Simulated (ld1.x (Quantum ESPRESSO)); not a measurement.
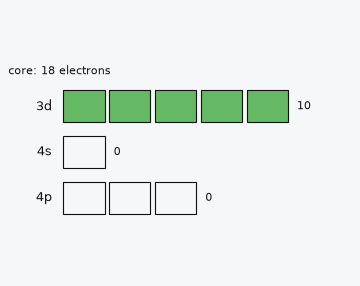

Fig. 1: The valence shells of the reference configuration: a box for each of the 2l + 1 orbitals, shaded by the share of the shell that is filled, with the electron count at the right. The shells are those of the unaltered input.

# Pseudopotential generation, with input and output: Zn

- system: zinc (Zn, Z = 30), core [Ar], reference valence 3d10 4s0 4p0 (an ion of charge +2), valence charge 12. (This line and the method describe the unaltered input from which the odd one was made.)
- method: ultrasoft potential, PBE, scalar-relativistic, made with ld1.x (Quantum ESPRESSO) 7.5

### Input file
```
 &input
   title='Zn', zed=30., rel=1, dft='PBE', iswitch=3,
   config='[Ar] 3d10 4s0 4p0',
   nld=3, rlderiv=2.20, eminld=-4.0, emaxld=5.0, deld=0.02
 /
 &inputp
   pseudotype=2, tm=.true., lloc=-1, rcloc=1.95,
   nlcc=.true., new_core_ps=.true.,
   file_pseudopw='Zn.UPF', file_wfcaegen='ae.wfc', file_wfcncgen='nc.wfc', file_beta='beta', file_chi='chi', file_wfcusgen='us.wfc'
 /
6
4S  1  0   0.00   0.00  1.00  1.35  0.0
4S  1  0   0.00   0.05  1.00  1.35  0.0
4P  2  1   0.00   0.00  1.85  2.00  0.0
4P  2  1   0.00  -0.75  1.85  2.00  0.0
3D  3  2  10.00   0.00  0.85  0.95  0.0
3D  3  2   0.00  -0.10  0.85  0.95  0.0
 &test
   configts(1)='3d10 4s0 4p0'
 /
```

Hardware: 1 CPU thread, shared host.

Command:
```bash
ld1.x < Zn.in > Zn.out
```

### The program's output
```
     Program LD1 v.7.5
     --------------------------- All-electron run ----------------------------

     Zn
     scalar relativistic calculation

     atomic number is 30.00
     dft =PBE   lsd =0 sic =0 latt =0  beta=0.20 tr2=1.0E-14
     Exchange-correlation= PBE
                           (   1   4   3   4   0   0   0)
     mesh =1201 r(mesh) =  99.36527 a.u. xmin = -7.00 dx = 0.01250
     1 Ry =  13.60569312 eV, c = 137.03599908

     n l     nl                  e(Ry)          e(Ha)          e(eV)
     1 0     1S 1( 2.00)      -701.6752      -350.8376     -9546.7768
     2 0     2S 1( 2.00)       -86.6442       -43.3221     -1178.8539
     2 1     2P 1( 6.00)       -75.3062       -37.6531     -1024.5927
     3 0     3S 1( 2.00)       -11.0331        -5.5166      -150.1132
     3 1     3P 1( 6.00)        -7.6665        -3.8332      -104.3080
     3 2     3D 1(10.00)        -2.2679        -1.1339       -30.8560
     4 0     4S 1( 0.00)        -1.6926        -0.8463       -23.0292
     4 1     4P 1( 0.00)        -1.1508        -0.5754       -15.6578

     final scf error:  5.9E-15 reached in  30 iterations

     Etot =   -3589.958585 Ry,   -1794.979293 Ha,  -48843.874834 eV

     Ekin =    3647.173216 Ry,    1823.586608 Ha,   49622.319549 eV
     Encl =   -8608.324907 Ry,   -4304.162454 Ha, -117122.226993 eV
     Eh   =    1513.352001 Ry,     756.676000 Ha,   20590.202907 eV
     Exc  =    -142.158895 Ry,     -71.079447 Ha,   -1934.170296 eV

     normalization and overlap integrals

     s(1S/1S) =  1.000000  <r> =   0.0503  <r2> =    0.0034  r(max) =   0.0329
     s(2S/2S) =  1.000000  <r> =   0.2262  <r2> =    0.0604  r(max) =   0.1894
     s(2P/2P) =  1.000000  <r> =   0.1983  <r2> =    0.0482  r(max) =   0.1513
     s(3S/3S) =  1.000000  <r> =   0.6817  <r2> =    0.5371  r(max) =   0.5908
     s(3P/3P) =  1.000000  <r> =   0.7139  <r2> =    0.6021  r(max) =   0.5908
     s(3D/3D) =  1.000000  <r> =   0.8803  <r2> =    1.0203  r(max) =   0.5691
     s(4S/4S) =  1.000000  <r> =   2.2177  <r2> =    5.5983  r(max) =   1.8895
     s(4P/4P) =  1.000000  <r> =   2.6963  <r2> =    8.3110  r(max) =   2.3078

     ------------------------ End of All-electron run ------------------------

     --------------------- Generating NC pseudopotential ---------------------

      Generating local potential from pseudized AE potential:
      Matching radius rcloc =   1.9500

      Local pseudo, rcloc= 1.962 Estimated cut-off energy=     5.94 Ry

      Computing core charge for nlcc:

       r > 0.33 : true rho core
      Core charge pseudized with two Bessel functions
      Integrated core pseudo-charge :  14.35

      Wfc   4S  rcut= 0.999  Using Troullier-Martins method

      Wfc   4S  rcut= 0.999  Using Troullier-Martins method

      Wfc   4P  rcut= 1.866  Using Troullier-Martins method

      Wfc   4P  rcut= 1.866  Using Troullier-Martins method

      Wfc   3D  rcut= 0.860  Using Troullier-Martins method

      Wfc   3D  rcut= 0.860  Using Troullier-Martins method

     ------------------- End of pseudopotential generation -------------------

     --------------------------- All-electron run ----------------------------

     Zn
     scalar relativistic calculation

     atomic number is 30.00
     dft =PBE   lsd =0 sic =0 latt =0  beta=0.20 tr2=1.0E-14
     Exchange-correlation= PBE
                           (   1   4   3   4   0   0   0)
     mesh =1201 r(mesh) =  99.36527 a.u. xmin = -7.00 dx = 0.01250
     1 Ry =  13.60569312 eV, c = 137.03599908

     n l     nl                  e(Ry)          e(Ha)          e(eV)
     1 0     1S 1( 2.00)      -701.6752      -350.8376     -9546.7768
     2 0     2S 1( 2.00)       -86.6442       -43.3221     -1178.8539
     2 1     2P 1( 6.00)       -75.3062       -37.6531     -1024.5927
     3 0     3S 1( 2.00)       -11.0331        -5.5166      -150.1132
     3 1     3P 1( 6.00)        -7.6665        -3.8332      -104.3080
     3 2     3D 1(10.00)        -2.2679        -1.1339       -30.8560
     4 0     4S 1( 0.00)        -1.6926        -0.8463       -23.0292
     4 1     4P 1( 0.00)        -1.1508        -0.5754       -15.6578

     final scf error:  5.9E-15 reached in  30 iterations

     Etot =   -3589.958585 Ry,   -1794.979293 Ha,  -48843.874834 eV

     Ekin =    3647.173216 Ry,    1823.586608 Ha,   49622.319549 eV
     Encl =   -8608.324907 Ry,   -4304.162454 Ha, -117122.226993 eV
     Eh   =    1513.352001 Ry,     756.676000 Ha,   20590.202907 eV
     Exc  =    -142.158895 Ry,     -71.079447 Ha,   -1934.170296 eV

     normalization and overlap integrals

     s(1S/1S) =  1.000000  <r> =   0.0503  <r2> =    0.0034  r(max) =   0.0329
     s(2S/2S) =  1.000000  <r> =   0.2262  <r2> =    0.0604  r(max) =   0.1894
     s(2P/2P) =  1.000000  <r> =   0.1983  <r2> =    0.0482  r(max) =   0.1513
     s(3S/3S) =  1.000000  <r> =   0.6817  <r2> =    0.5371  r(max) =   0.5908
     s(3P/3P) =  1.000000  <r> =   0.7139  <r2> =    0.6021  r(max) =   0.5908
     s(3D/3D) =  1.000000  <r> =   0.8803  <r2> =    1.0203  r(max) =   0.5691
     s(4S/4S) =  1.000000  <r> =   2.2177  <r2> =    5.5983  r(max) =   1.8895
     s(4P/4P) =  1.000000  <r> =   2.6963  <r2> =    8.3110  r(max) =   2.3078

     ------------------------ End of All-electron run ------------------------

     Computing logarithmic derivative in   2.20907

 %%%%%%%%%%%%%%%%%%%%%%%%%%%%%%%%%%%%%%%%%%%%%%%%%%%%%%%%%%%%%%%%%%%%%%%%%%%%%%
     Error in routine run_pseudo (1):
     Errors in PS-KS equation
 %%%%%%%%%%%%%%%%%%%%%%%%%%%%%%%%%%%%%%%%%%%%%%%%%%%%%%%%%%%%%%%%%%%%%%%%%%%%%%

     stopping ...
```

### Outcome

| quantity | value |
| --- | --- |
| outcome | ended with an error |
| wall time | 0.73 s |

### What went wrong

One thing in this input was made wrong on purpose: pseudotype changed from 3 to 2. The generator stopped with the message “run_pseudo: Errors in PS-KS equation”. In words: the pseudo-atom solver did not find the valence states with the expected number of nodes, which is the usual sign of a ghost state.
